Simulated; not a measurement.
## Run report: C3H8O2, frequency calculation

The run: frequency calculation of C3H8O2, SMILES COCCO. Method and program: HF/STO-3G, RHF.

The geometry was optimised with HF/STO-3G. Figures and captions count atoms from 1; the log counts them from 0 in places.

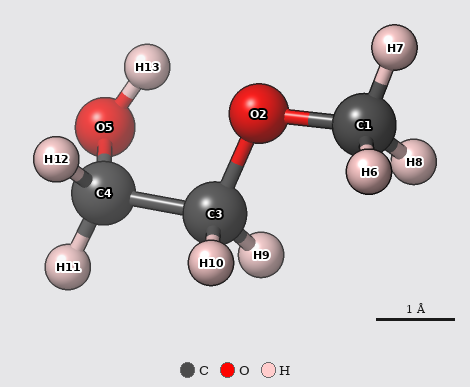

*The structure (ball-and-stick view, seen at a tilt; atoms are numbered from 1 in the order of the input).*

Bond lengths as drawn: C–C 1.55 Å, C–H 1.09 to 1.10 Å, C–O 1.43 to 1.44 Å and H–O 0.99 Å.

Input file:
```yaml
crystal:
  periodic: [false, false, false]
  atoms:
    - symbol: C
      position_ang: [1.884819, 0.306053, 0.539247]
    - symbol: O
      position_ang: [0.461372, 0.230669, 0.678303]
    - symbol: C
      position_ang: [-0.115066, -0.392984, -0.479794]
    - symbol: C
      position_ang: [-1.653011, -0.367935, -0.273205]
    - symbol: O
      position_ang: [-2.142448, 0.965647, -0.091051]
    - symbol: H
      position_ang: [2.340090, -0.685403, 0.447173]
    - symbol: H
      position_ang: [2.277842, 0.785957, 1.437456]
    - symbol: H
      position_ang: [2.180878, 0.900584, -0.331177]
    - symbol: H
      position_ang: [0.146168, 0.155023, -1.392766]
    - symbol: H
      position_ang: [0.231940, -1.426719, -0.594756]
    - symbol: H
      position_ang: [-2.145829, -0.784335, -1.155952]
    - symbol: H
      position_ang: [-1.902445, -1.005312, 0.584331]
    - symbol: H
      position_ang: [-1.564289, 1.318775, 0.632200]
basis:
  gaussian: {orbitals: STO-3G}
hamiltonian: {xc: hf}
phonons: {temperatures: {t_min: 298.15, t_max: 298.15, t_step: 1}}
```

Run as:
```bash
dft run input.yaml --threads 1 --pin off --max-ram 2610MiB --events-out events.jsonl --progress --plain --runs-dir runs
```

What the program printed:
```
Functional definition: HF
  name "HF"
  exchange = exact_x
  correlation = 0
512 factors; integrals over basis functions are off by at most 1.4e-5 eV
mean field evaluation 1: about -7195.4313 eV, gradient 2.9e1 eV
mean field evaluation 2: about -7195.7059 eV, gradient 2.9e1 eV
mean field evaluation 4: about -7198.6509 eV, gradient 1.6e0 eV
mean field evaluation 8: about -7198.6620 eV, gradient 2.7e-5 eV
mean field -7198.66202657 eV, -264.5459500480 hartree, gradient 6.9e-5 eV, S^2 0.000000; 0 other end points of the search recorded, 0 dependent functions left out
the calculation of the forces begins
reference -7198.66202657 eV, -264.5459500480 hartree; 21, 21 occupied and 12, 12 virtual orbitals, 512 factors
these checks for a lower state are left out or cut short: stability, starts, cluster_reference, orbital_swaps, neighbouring_geometries, increment
512 factors; integrals over basis functions are off by at most 1.4e-5 eV
mean field evaluation 16: about -7198.6618 eV, gradient 1.8e-6 eV
mean field -7198.66179470 eV, -264.5459415271 hartree, gradient 1.8e-6 eV, S^2 0.000000; 0 other end points of the search recorded, 0 dependent functions left out
[... from here on the field's lines of each further geometry are left out, up to the last ...]
the calculation of the forces begins
reference -7198.66191965 eV, -264.5459461187 hartree; 21, 21 occupied and 12, 12 virtual orbitals, 512 factors
these checks for a lower state are left out or cut short: stability, starts, cluster_reference, orbital_swaps, neighbouring_geometries, increment
512 factors; integrals over basis functions are off by at most 1.4e-5 eV
mean field -7198.66192381 eV, -264.5459462717 hartree, gradient 1.8e-6 eV, S^2 0.000000; 0 other end points of the search recorded, 0 dependent functions left out
the calculation of the forces begins
reference -7198.66192381 eV, -264.5459462717 hartree; 21, 21 occupied and 12, 12 virtual orbitals, 512 factors
Total energy: -7198.66202657 eV, -264.5459500480 hartree
Atom 0 at     1.884819     0.306053     0.539247 Å, force     0.000003    -0.000293     0.000150 eV/Å
Atom 1 at     0.461372     0.230669     0.678303 Å, force    -0.000237     0.000364     0.000119 eV/Å
Atom 2 at    -0.115066    -0.392984    -0.479794 Å, force    -0.001781     0.000436     0.000328 eV/Å
Atom 3 at    -1.653011    -0.367935    -0.273205 Å, force     0.001596    -0.001074    -0.000853 eV/Å
Atom 4 at    -2.142448     0.965647    -0.091051 Å, force     0.001310     0.001326     0.001432 eV/Å
Atom 5 at     2.340090    -0.685403     0.447173 Å, force     0.000018     0.000001    -0.000136 eV/Å
Atom 6 at     2.277842     0.785957     1.437456 Å, force    -0.000188    -0.000132     0.000011 eV/Å
Atom 7 at     2.180878     0.900584    -0.331177 Å, force     0.000017     0.000220    -0.000256 eV/Å
Atom 8 at     0.146168     0.155023    -1.392766 Å, force     0.000149     0.000177    -0.000258 eV/Å
Atom 9 at     0.231940    -1.426719    -0.594756 Å, force    -0.000210    -0.000237     0.000086 eV/Å
Atom 10 at    -2.145829    -0.784335    -1.155952 Å, force     0.000406    -0.000372    -0.000058 eV/Å
Atom 11 at    -1.902445    -1.005312     0.584331 Å, force    -0.000129     0.000076     0.000345 eV/Å
Atom 12 at    -1.564289     1.318775     0.632200 Å, force    -0.000954    -0.000492    -0.000909 eV/Å
Dipole moment:     0.393334    -0.213295    -0.052192 e Å
Vibrations: 98.89 110.62 243.33 273.57 414.07 436.07 607.58 987.59 1065.91 1194.35 1251.15 1310.02 1323.28 1368.21 1413.89 1435.24 1483.61 1648.50 1674.27 1748.40 1760.33 1805.36 1808.74 1822.71 1827.85 3517.60 3547.21 3562.46 3662.88 3682.45 3687.08 3717.25 4231.09 cm⁻¹, zero-point energy 3.640272 eV
```

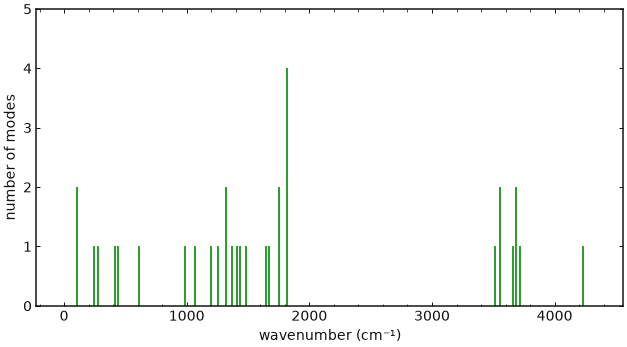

*Harmonic vibrational wavenumbers from the force constants; neighbouring modes closer than 19 cm⁻¹ are counted in one stick.*

33 modes from 99 to 4231 cm⁻¹, none imaginary.

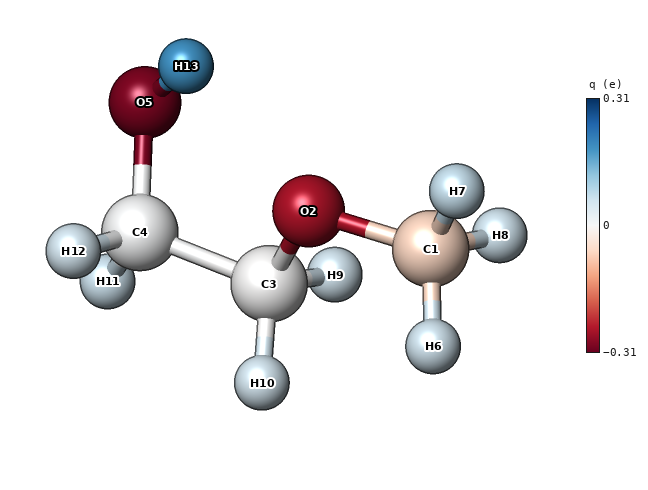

*Mulliken charges, as the colour of each atom (ball-and-stick view, seen at a tilt; atoms are numbered from 1 in the order of the input).*

By element: C −0.06 to 0.00, O −0.29 to −0.25 and H +0.05 to +0.19 e.

Results in brief:

| quantity | value |
| --- | --- |
| outcome | converged |
| total energy | −264.545950 hartree |
| basis functions | 33 |
| largest force | 0.002 eV/Å |
| zero-point energy | 0.133778 hartree |
| dipole moment | 2.16 D |
| wavenumbers, lowest and highest | 99 and 4231 cm⁻¹ |
| hardware | 1 thread of Arm Neoverse V1, 24 GiB of memory available, shared host |
| wall time | 55 s |
| peak memory | 0.082 GiB |
